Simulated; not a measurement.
**A low-energy model for TiO2 (1T sheet): bands, U and J**

Wanted: the parameters of a Hubbard-Kanamori model for TiO2 (1T sheet).

Main program and level: unnamed code; non-magnetic PBEsol, then constrained RPA, plane waves, PAW.

### 1. The starting structure

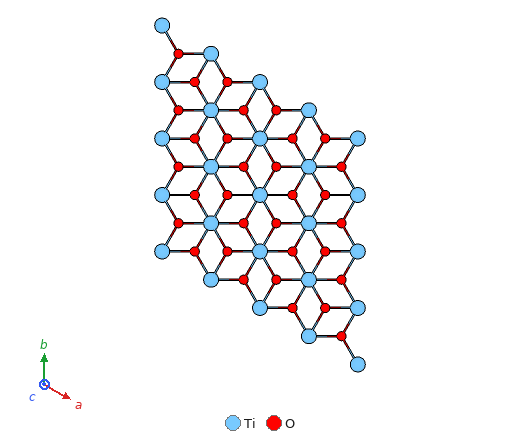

The cell as given, from above (titanium blue, oxygen red). 4×4×1 cells are drawn. Some periodic images of atoms are drawn too.

The cell holds 3 atoms: 1 Ti and 2 O. Its edges and angles: a = 2.958 Å, b = 2.958 Å, c = 28.557 Å, α = 90.0°, β = 90.0°, γ = 120.0°. Vacuum lies along c.

The structure was relaxed with PBEsol. The structure was generated from a model, not taken from a measurement. The runs that relaxed it are not among those shown. The program's search for lower electronic states was switched off, so nothing shows that the state found is the lowest. The default PAW set here is soft_2. Its files were made with PBE. The Coulomb interaction is cut off across the vacuum.

### 2. PBEsol bands and orbital weights

This step: DFT, PBEsol, plane waves, PAW.

The input, input.yaml:

```yaml
crystal:
  lattice:
    - [0.0, 2.09137649, 2.09137649]
    - [2.09137649, -2.09137649, 0.0]
    - [16.48760825, 16.48760825, -16.48760825]
  atoms:
    - { symbol: Ti, position: [0.0, 0.0, 0.3217853089] }
    - { symbol: O, position: [0.3333333333, 0.6666666667, 0.3554249947] }
    - { symbol: O, position: [0.6666666667, 0.3333333333, 0.2881456232] }
  periodic: [true, true, false]
kpoints:
  mp_grid: { grid: [12, 12, 1] }
  band_path:
    path:
      - [0.0, 0.0, 0.0]
      - [0.5, 0.0, 0.0]
      - [0.33333333, 0.33333333, 0.0]
      - [0.0, 0.0, 0.0]
    npoints: 10
hamiltonian:
  xc: pbesol
scf:
  occupations: { method: gaussian, width: 0.08 }
  n_extra_bands: 19
  max_iter: 150
  lower_state_search: "off"
output:
  eigenvalues: true
  forces: true
  stress: true
  fatbands: true
  write_density: true
  write_potential: true
  elf: true
  volumetric_format: npy
```

Started as:

```sh
$ dft run input.yaml --threads 4 --pin off --max-ram 14745MiB --backend cpu --events-out ev --progress --plain --runs-dir out
```

Numbers of over 12 decimals in the logs are rounded to 6 here.

Log:

```text
scf.n_extra_bands = 19 over 12 filled bands (N_el = 24.0): the run solves 31 bands
Engine: dft, aarch64-unknown-linux-gnu
Pseudopotentials: kind: paw
Pseudopotential: Ti, paw, valence charge 12, recommended cutoff 420 eV (normal), Ti.paw
Pseudopotential: O, paw, valence charge 6, recommended cutoff 420 eV (normal), O.paw
Functional definition: PBEsol
  exchange = pbesol_x
  correlation = pbesol_c
Crystal: 3 atoms, lattice volume = 216.343 Å³
Basis set: ecut = 420 eV, 4151 PW (Γ), exchange–correlation on 40×40×384 points (8 copies of the dense FFT grid, shifted against one another)
Bands: 31, of which v1, the nominal top of the filled ones, is band 12 counted from 1 (11 counted from 0)
Symmetry: 12 space group operations
Space group: P-3m1 (ITA 164), of the structure as read, at distance tolerance 6.0e-5 Å
k-points: 19 of 144
Non-local potential: Ti, projectors of the file, l = 0: 3, l = 1: 2, l = 2: 3, l = 3: 1
Non-local potential: O, projectors of the file, l = 0: 2, l = 1: 2, l = 2: 1
PAW form: soft (Blöchl's): semilocal exchange-correlation on the pseudo side does not see the compensation charge
PAW frozen core: Ti, regenerated for the run's functional, and the local potential with it (the file was generated under x = pbe(κ = 0.804, μ = 0.219515), c = pbe(β = 0.066725))
PAW frozen core: O, regenerated for the run's functional, and the local potential with it (the file was generated under x = pbe(κ = 0.804, μ = 0.219515), c = pbe(β = 0.066725))
PAW one-centre angular grid: Ti, 590 points (default); XC on 64 Gauss nodes
PAW one-centre angular grid: O, 110 points (default); XC on 64 Gauss nodes
Initial density: superposition of atomic densities (neutral atoms: chi_scale 0, normalization atom), corrected by the library's trained network
Initial wavefunctions: pseudopotential atomic-orbital guess
Functional: x = pbesol(κ = 0.804, μ = 0.123457), c = pbesol(β = 0.046)
SCF iter   1: F=—  HF=-3599.432978 eV  |F-HF|=—  |Δ(HF+E_count)|=         —  Δρ=7.34e-3  dr2=1.01e-1  ethr=1.77e-3  ⟨swp⟩=9.5  Hψ=3996  notcnv=0  defer=136
preconditioner: auto → none  [insulator: Δε(μ)=2.612 eV  Ē_g=17.059 eV  σ=0.080 eV  W_gap=1.00  n_scr=16 (ndim 8)  ℏωp=10.1 eV  f_vac=0.826  D(μ)=0.00/eV (n_scr^D=0)  ε∞_Penn≈1.4]
SCF iter   2: F=—  HF=-3599.450520 eV  |F-HF|=—  |Δ(HF+E_count)|=   1.75e-2  Δρ=9.32e-3  dr2=2.00e-1  ethr=4.21e-4  ⟨swp⟩=3.5  Hψ=1173  notcnv=0  defer=246
SCF iter   3: F=—  HF=-3599.415054 eV  |F-HF|=—  |Δ(HF+E_count)|=   3.55e-2  Δρ=2.28e-3  dr2=1.02e-2  ethr=4.21e-4  ⟨swp⟩=3.2  Hψ=585  notcnv=0  defer=246
SCF iter   4: F=—  HF=-3599.413295 eV  |F-HF|=—  |Δ(HF+E_count)|=   1.76e-3  Δρ=4.57e-4  dr2=2.76e-4  ethr=4.26e-5  ⟨swp⟩=3.5  Hψ=780  notcnv=0  defer=246
SCF iter   5: F=—  HF=-3599.413290 eV  |F-HF|=—  |Δ(HF+E_count)|=   5.60e-6  Δρ=2.84e-4  dr2=1.36e-4  ethr=1.15e-6  ⟨swp⟩=3.3  Hψ=780  notcnv=0  defer=246
SCF iter   6: F=—  HF=-3599.413263 eV  |F-HF|=—  |Δ(HF+E_count)|=   2.66e-5  Δρ=1.41e-4  dr2=3.30e-5  ethr=5.67e-7  ⟨swp⟩=2.6  Hψ=567  notcnv=0  defer=246
SCF iter   7: F=—  HF=-3599.413334 eV  |F-HF|=—  |Δ(HF+E_count)|=   7.10e-5  Δρ=3.41e-5  dr2=2.14e-6  ethr=1.38e-7  ⟨swp⟩=2.7  Hψ=849  notcnv=0  defer=249
SCF iter   8: F=-3599.413333 eV  HF=-3599.413333 eV  |F-HF|=1.89e-8  |Δ(HF+E_count)|=   7.07e-7  Δρ=5.15e-6  dr2=3.88e-8  ethr=4.17e-10  ⟨swp⟩=31.3  Hψ=8525  notcnv=0
SCF 1 converged in 8 iterations: F = -3599.413333 eV  dr2 = 3.88e-8
  greatest PAW one-centre occupation: 0.999 electrons in one spin orbital (limit 2), on the Ti atom at site 0 (counted from 0), in its partial waves of l = 0
NSCF: frozen V_eff on 31 k-points
WARN: The output density's exchange-correlation potential varies sharply where the density is thin. Do not read a vacuum level from v_tot or v_xc, or from such a field of the output density. On a cell that repeats whose density bears no net charge and no dipole along the vacuum's axis use v_es (v_loc + v_h of the components); under efield.dipole_correction with no amplitude use v_es + v_field, which holds any externa [...]
SCF converged after 8 iterations
Free energy (F): -3599.413333 eV
Harris-Foulkes:  -3599.413333 eV  (|F-HF|=1.89e-8)
Internal energy: -3599.413333 eV  (E = F + TS)
E sigma→0 (E₀):  -3599.413333 eV
Fermi energy:    -6.967664 eV
--- Per-component energies (eV) ---
  E_band       = -597.908243
  E_kinetic    = 622.356949
  E_local      = -44112.079172  (includes V_loc(G=0)·N_el)
  E_nonlocal   = 100.307243
  E_hartree    = 21669.463400
  E_xc         = -243.530982
  E_vxc        = -309.929165  (∫ρ·V_xc dr)
  E_paw        = -1324.355693  (= ΣΔE_a)
  E_vpaw       = -237.517120  (= ΣTr[D̂ρ^β])
  E_aug_tail   = 0.005116  (compensation charges beyond the density's cutoff)
  E_ewald      = 19688.209845
  E_core_change = 0.209960  (= ΣΔE_core)
  E_smearing   = -0.000000  (= −TS)
  E_closure    = -0.000000  (closes the sum)
  Σ components = -3599.413333   (vs F -3599.413333, Δ=0.00e0)
--- Forces (eV/Å), atoms counted from 1 ---
  atom   1  Ti     0.00000000     0.00000000    -0.00000000
  atom   2  O     -0.00010700    -0.00010700     0.00010700
  atom   3  O      0.00010700     0.00010700    -0.00010700
  max |Σ_I F_I| component: 1.85e-17 eV/Å
--- 2D stress c σ (N/m, compression-positive) ---
        0.003010      -0.001505       0.001505
       -0.001505       0.003010       0.001505
        0.001505       0.001505       0.003010
  P = ½ c Tr σ = 0.0045 N/m
--- Band table (eV; the first three rows and the last of 19) ---
  k-point 0: bands = [... 8 lower, -12.0772, -9.0472, -8.5113, -8.5113, -5.5686, -5.5686, -3.7655, -1.1841 (-1.1841°), ... 15 higher]
  k-point 1: bands = [... 8 lower, -12.0012, -8.9620, -8.8095, -8.6748, -5.4650, -5.3905, -3.7924, -1.4522 (-1.4522°), ... 15 higher]
  k-point 2: bands = [... 8 lower, -11.7503, -9.7256, -9.0286, -8.5541, -5.2924, -5.0084, -3.8845, -1.9170, ... 15 higher]
  k-point 18: bands = [... 8 lower, -11.1869, -9.8372, -9.8372, -9.4374, -5.3320, -4.2188, -4.2188, -1.7605, ... 15 higher]
  ° read free of the cell's end (the report's vacuum.weakly_bound_levels)
```

Elapsed: 5.6 s, on 4 threads of Arm Neoverse V1, shared host; peak memory 0.56 GiB; 21 s of CPU time.

The column dr2 measures how far the density is from self-consistency, as an energy; F and HF (Harris–Foulkes) agree once it is small.

Numbers from this step:

```yaml
filled_bands: 12
gap: 2.793 eV
valence_top_at: k = (0.133, 0.133, 0.000)
conduction_bottom_at: Γ
least_direct_gap: 2.943 eV
```

The gap is indirect, with the least direct gap 0.15 eV higher.

Electronic bands along the path, in eV, zero at the Fermi level:

```csv
point,band 9,band 10,band 11,band 12,band 13,band 14,band 15,band 16
Γ,-5.11,-2.08,-1.54,-1.54,1.40,1.40,3.20,5.78
M,-3.99,-3.15,-2.58,-2.06,1.65,2.51,2.59,5.28
K,-4.22,-2.87,-2.87,-2.47,1.64,2.75,2.75,5.21
Γ,-5.11,-2.08,-1.54,-1.54,1.40,1.40,3.20,5.78
```

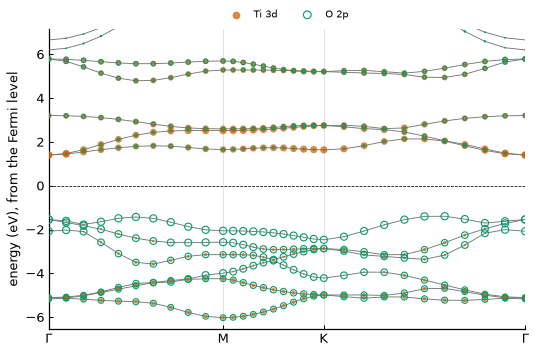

Electronic bands along the path; dots are coloured as in the legend, and their area grows with the weight.

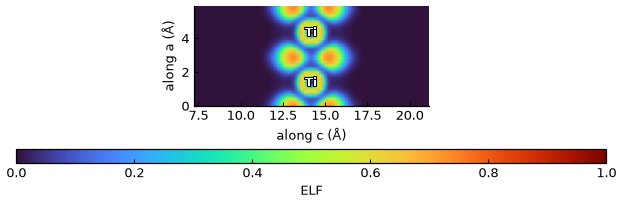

ELF in the ca plane at fractional y = 0.000, with atoms of Ti within 0.2 Å of it. It is the smooth field of the valence electrons, not physical close to the nuclei. The map starts off the cell's origin, so that atoms lie inside it. The far vacuum is left out of the map.

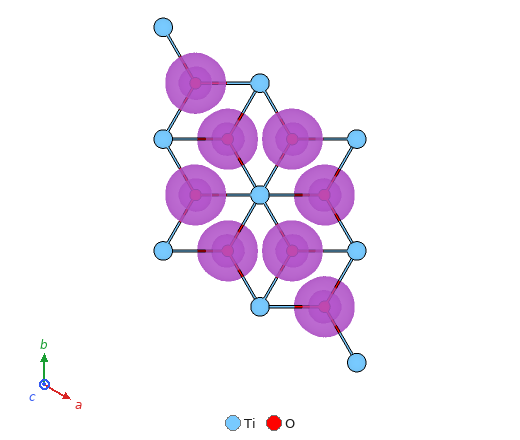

Surface of ELF = 0.77. 2×2×1 cells are drawn.

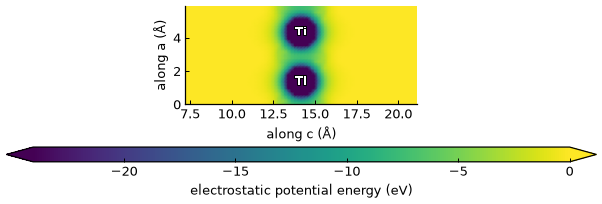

Electrostatic potential energy in the ca plane at fractional y = 0.000, with atoms of Ti within 0.2 Å of it. With pseudopotentials it is smooth inside the atoms' cores, unlike the true potential. The map starts off the cell's origin, so that atoms lie inside it. The far vacuum is left out of the map.

### 3. Constrained RPA: Ti t2g, bands c1 to c3, 6×6×1 mesh, medium accuracy

Constrained RPA screens the interaction with every transition except those inside the target bands, which a later many-body model would treat itself.

This step: constrained RPA on PBEsol, plane waves, PAW.

input.yaml, the sections that differ from step 2:

```yaml
kpoints:
  mp_grid: { grid: [12, 12, 1] }
output:
  crpa:
    kmesh: [6, 6, 1]
    target_bands: [c1, c3]
    projections: [{ species: Ti, l: d, shell: 3, orbitals: [dxz, dyz, dxy] }]
  local_orbitals:
    kmesh: [12, 12, 1]
    orbitals: [{ species: Ti, l: d, shell: 3, orbitals: [dxz, dyz, dxy] }]
    window: { bands: [c1, c3] }
    seedname: lo
# crystal, hamiltonian, scf: as in step 2
```

Log:

```text
[...]
Crystal: 3 atoms, lattice volume = 216.343 Å³
Basis set: ecut = 420 eV, 4151 PW (Γ)
Bands: 31, of which v1, the nominal top of the filled ones, is band 12 counted from 1 (11 counted from 0)
Symmetry: 12 space group operations
[...]
k-points: 19 of 144
[...]
SCF iter   1: F=—  HF=-3599.433098 eV  |F-HF|=—  |Δ(HF+E_count)|=         —  Δρ=7.34e-3  dr2=1.01e-1  ethr=1.77e-3  ⟨swp⟩=9.6  Hψ=3983  notcnv=0  defer=138
[...]
SCF iter   8: F=-3599.413443 eV  HF=-3599.413443 eV  |F-HF|=2.96e-8  |Δ(HF+E_count)|=   8.81e-7  Δρ=5.22e-6  dr2=4.08e-8  ethr=4.17e-10  ⟨swp⟩=20.3  Hψ=6150  notcnv=0
SCF 1 converged in 8 iterations: F = -3599.413443 eV  dr2 = 4.08e-8
[...]
NSCF: frozen V_eff on 22 k-points
[...]
cRPA screening: q 1/36
cRPA screening: q 2/36
cRPA screening: q 8/36 (q-point 3)
cRPA screening: q 14/36 (q-point 4)
cRPA screening: q 17/36 (q-point 8)
cRPA screening: q 23/36 (q-point 9)
cRPA screening: q 35/36 (q-point 15)
SCF converged after 8 iterations
Free energy (F): -3599.413443 eV
[...]
Internal energy: -3599.413443 eV  (E = F + TS)
E sigma→0 (E₀):  -3599.413443 eV
Fermi energy:    -6.967571 eV
[...]
--- Band table (eV; the first three rows and the last of 19) ---
  k-point 0: bands = [... 8 lower, -12.0771, -9.0471, -8.5112, -8.5112, -5.5685, -5.5685, -3.7654, -1.1840 (-1.1840°), ... 15 higher]
  k-point 1: bands = [... 8 lower, -12.0012, -8.9619, -8.8094, -8.6748, -5.4649, -5.3904, -3.7923, -1.4521 (-1.4521°), ... 15 higher]
  k-point 2: bands = [... 8 lower, -11.7503, -9.7255, -9.0285, -8.5540, -5.2923, -5.0083, -3.8844, -1.9168, ... 15 higher]
  k-point 18: bands = [... 8 lower, -11.1868, -9.8371, -9.8371, -9.4373, -5.3320, -4.2187, -4.2187, -1.7604, ... 15 higher]
  ° read free of the cell's end (the report's vacuum.weakly_bound_levels)
  °? not known for the slab's own: over its row's bound_up_to_ev there, or no deeper under its free states than its continued_xc_part_ev in size
--- cRPA (band scheme, projected local orbitals): target bands 13..15 (1-based), 3 Wannier function(s), 6×6×1 mesh, 30 bands' worth read of 35 solved, ecut_chi 136.0 eV, v(q+G=0) probe_charge, pair densities all_electron ---
  bands read: the sum over 30 bands ends inside a degenerate multiplet in 2 slots, whose members it reads at an even weight; the widest, k=14: bands 30 to 31 (counted from 1) at 1/2 each
  χ-basis size per q: N_G = 763..798
  window electrons = 0.0000, filled by tetrahedron_uncorrected; constrained ε̄⁻¹(q = 0, 0) head = 0.669759; min gauge Gram eig = 0.6279
  Kanamori averages over each shell's own Wannier functions (sites counted from 0, functions from 1):
    Site 0, 3D, 3 of 5 d orbitals (Wannier functions 1, 2, 3; wannier90's mr 2, 3, 5):
      screened: U = 4.4502 eV, U' = 3.6044 eV, J = 0.4125 eV
      screened, to within: U = 1.1e-2 eV, U' = 1.1e-2 eV, J = 6.1e-4 eV
      bare: V = 15.7056 eV, V' = 14.5456 eV, J = 0.5504 eV
  Hermiticity witness max|P − P†| over intra, direct and exchange elements: 7.11e-15 eV (screened), 5.41e-17 eV (bare)
  Reality witness max|Im| over intra, direct and exchange elements: 5.26e-17 eV (screened), 3.84e-17 eV (bare)
```

Elapsed: 45 s, on 4 threads; peak memory 1.3 GiB.

Numbers from this step:

```yaml
u: 4.450 eV
u_prime_inter_orbital: 3.604 eV
j: 0.4125 eV
bare_v: 15.71 eV
bare_j: 0.5504 eV
stated_bound_on_u: 0.01010 eV
u_over_bare_v: 0.2833
electrons_in_the_window: 0
head_of_the_constrained_inverse_dielectric_matrix: 0.6698
least_eigenvalue_of_the_projection_s_overlap: 0.6279
target_functions: 3
bands_in_the_sums: 30
r_m_s_miss_of_the_model_bands: 1.35e-4 eV
width_of_the_target_bands: 1.803 eV
weight_of_the_projected_orbitals_in_the_window: 0.8326
```

On the Ti t2g shell, screening brings the on-site interaction from 15.7 eV down to U = 4.45 eV.

Kanamori averages over each shell's functions. Crpa shells, by row:

```csv
site,element,shell,orbitals,U (eV),U' (eV),J (eV),bare V (eV),bare V' (eV),bare J (eV),bound on U (eV)
1,Ti,3D,3,4.45,3.604,0.4125,15.71,14.55,0.5504,0.0101
```

Density-density elements U_iijj, eV. U matrix, by row:

```csv
orbital,Ti1 dxz,Ti1 dyz,Ti1 dxy
Ti1 dxz,4.45,3.604,3.604
Ti1 dyz,3.604,4.45,3.604
Ti1 dxy,3.604,3.604,4.45
```

Exchange elements U_ijji, eV. J matrix, by row:

```csv
orbital,Ti1 dxz,Ti1 dyz,Ti1 dxy
Ti1 dxz,-,0.412,0.412
Ti1 dyz,0.412,-,0.412
Ti1 dxy,0.412,0.412,-
```

Projected local orbitals of the target window. The electronic bands at the labelled points (eV, zero at the Fermi level; # counts the bands kept):

```csv
point,#1,#2,#3
Γ,1.40,1.40,3.20
M,1.65,2.51,2.59
K,1.64,2.75,2.75
Γ,1.40,1.40,3.20
```

The same for Kohn-Sham, solved directly:

```csv
point,#1,#2,#3
Γ,1.40,1.40,3.20
M,1.65,2.51,2.59
K,1.64,2.75,2.75
Γ,1.40,1.40,3.20
```

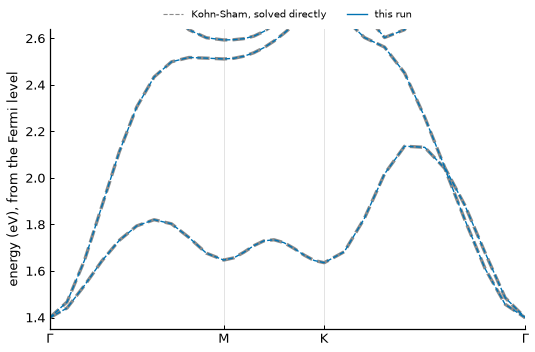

Electronic bands along the path; dashed: Kohn-Sham, solved directly.

Onsite levels, by row:

```csv
orbital,level less Fermi level (eV)
Ti1 dxz,2.323
Ti1 dyz,2.323
Ti1 dxy,2.323
```

Largest distinct elements between sites. Hoppings, by row:

```csv
from,to,cell,distance (Å),t (eV)
Ti1 dxz,Ti1 dxz,-1 -1 0,2.958,-0.1461
Ti1 dxy,Ti1 dyz,-1 -1 0,2.958,-0.1417
Ti1 dyz,Ti1 dxy,-1 0 0,2.958,-0.0823
Ti1 dxy,Ti1 dxy,0 -2 0,5.915,-0.0673
Ti1 dxy,Ti1 dxy,1 0 0,2.958,0.0449
Ti1 dyz,Ti1 dxz,-2 -1 0,5.123,-0.0172
Ti1 dyz,Ti1 dyz,-2 -1 0,5.123,-0.015
Ti1 dyz,Ti1 dxy,0 2 0,5.915,-0.007
Ti1 dxz,Ti1 dxy,1 -1 0,5.123,0.0063
Ti1 dxy,Ti1 dyz,2 2 0,5.915,0.0044
Ti1 dxy,Ti1 dxy,0 -3 0,8.873,-0.004
Ti1 dxz,Ti1 dxy,-3 -2 0,7.825,-0.0039
```

(Part 1 of 3 ends here.)

[Paths, hosts, dates, memory and timing lines, banners, echoed tables and standing remarks are left out of the program output.]

[Logs are printed without paths, hosts, clocks, repeated set-up lines and the standing remarks that a program may print on its own settings, such as how far it seeks lower states.]

[Runs of the session that timed out or met a known fault of the program may be left out.]

[Hosts, paths, dates, database ids (printed as entryN), source tags and the programs' standing remarks are cut or masked in the printed files.]
